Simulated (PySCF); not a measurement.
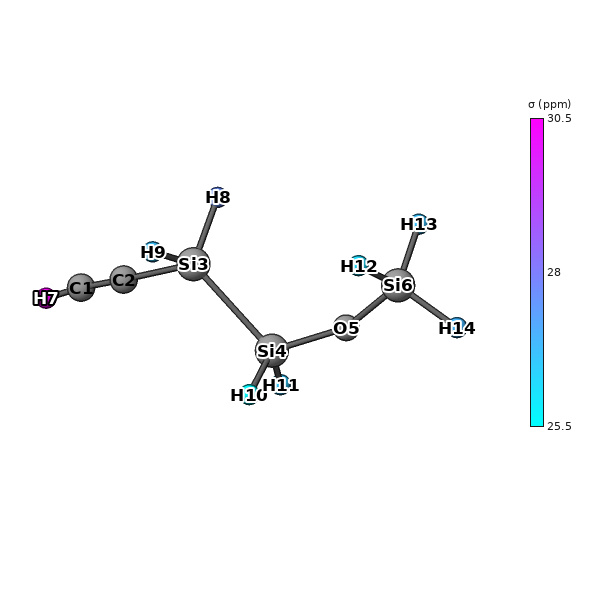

Atoms are coloured by their isotropic NMR shieldings (H only, the others grey). Geometry: a frame of a GFN2-xTB molecular-dynamics simulation, not a minimum. Method: GIAO PBE0/pcSseg-1 NMR shielding, non-relativistic, gas phase (PySCF 2.14.0).

Give the isotropic NMR shieldings of the H atoms atom by atom.

```json
{"atom": "H7", "σ (ppm)": "30.43"}
{"atom": "H8", "σ (ppm)": "27.61"}
{"atom": "H9", "σ (ppm)": "26.68"}
{"atom": "H10", "σ (ppm)": "25.59"}
{"atom": "H11", "σ (ppm)": "26.54"}
{"atom": "H12", "σ (ppm)": "26.16"}
{"atom": "H13", "σ (ppm)": "26.69"}
{"atom": "H14", "σ (ppm)": "26.91"}
```

Timing: the PBE0/pcSseg-1 NMR shielding run behind this (14 atoms in its input) took 47 s of wall time on one thread (processor not recorded).
